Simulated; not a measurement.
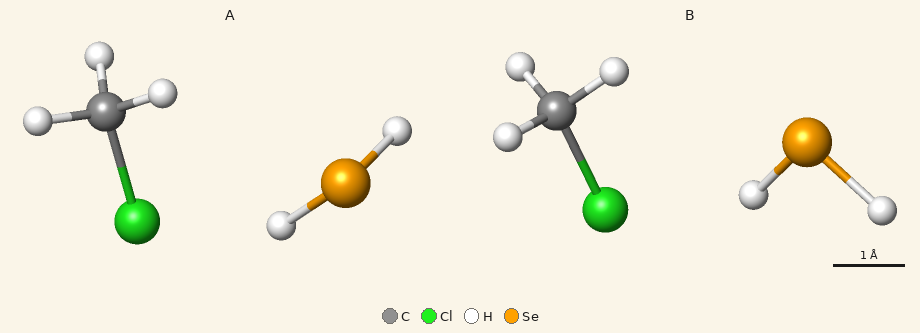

Two geometries of CH5ClSe (coarse preliminary run), drawn at one scale. One is the start of a relaxation, the other its converged end. A ball-and-stick model, seen from a free direction.

These are results of RKS PBE-D4/def2-SVP, not measurements. (force threshold 0.03 eV/Å; at most 250 steps)

Which of the two is the end point?

Structure A is the relaxed one. An H atom moves most after the best rigid fit: 1.39 Å. Largest moves by element: H 1.39 Å, Se 0.67 Å, Cl 0.22 Å, C 0.13 Å. Among the contacts that change: H–Se 1.438 → 1.491 Å, C–Cl 1.779 → 1.797 Å, C–H 1.089 → 1.107 Å. Over 24 accepted moves (28 points after the start) the energy falls by 3.24 kcal/mol. Largest force component: 1.6 eV/Å at the start, 0.005 eV/Å at the end. The line search rejected the trial steps at points 9, 15, 23, 27 of the run. The forces were under the threshold at step 4, but the run went on from there.

Limits of the set-up: the start holds two separate molecules, 2.5 Å apart at their closest, whose relative position is a soft coordinate.

Run time: the run behind this (8 atoms in its input) took 22 s of wall time on 4 threads of Arm Neoverse V1. Command: `dft run in.yaml --threads 4 --pin off --events-out ev --progress --plain --max-ram 9574MiB`. The host was shared, and the program was a development build.
